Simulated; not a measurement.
For Zn³⁺ in [Ar] 3d9, the spin moment of the 3d shell is fixed at a series of values. Level of theory: scalar-relativistic Kohn-Sham, PBE, spin-polarised, spherical densities, point nucleus. Computed with the in-house radial solver. Wanted, and plotted below: the energy and the exchange splitting.

The energy falls with the moment, to −0.293 eV at M = 1 μB, the largest moment run; with one electron or hole in the shell the exact energy would hardly depend on M, so most of the fall is the functional's fractional-spin error. A fit E = −I M²/4 gives an exchange integral I of about 1.2 eV, and the exchange splitting grows nearly in proportion to M, to 1.17 eV (1.2 eV per μB).

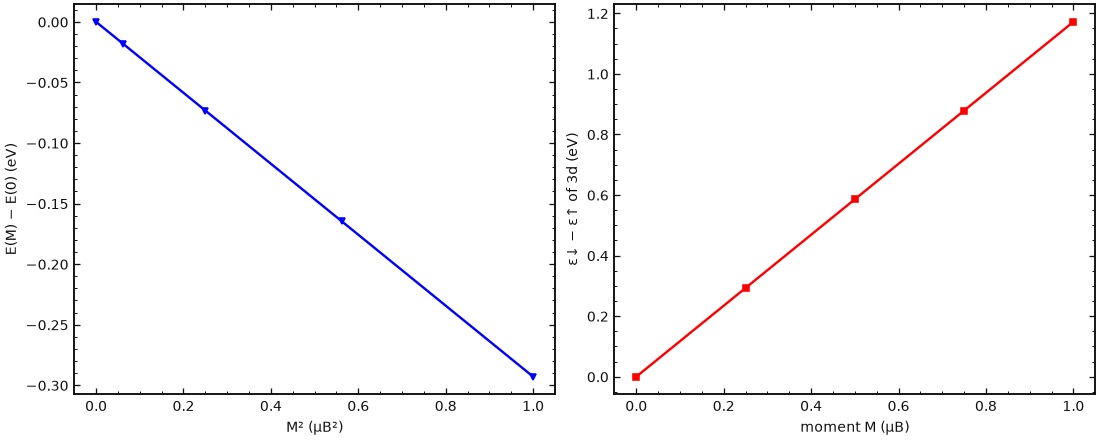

Time and hardware: 5 timed runs behind this took 0.16 s of wall time each, on one thread (processor not recorded).
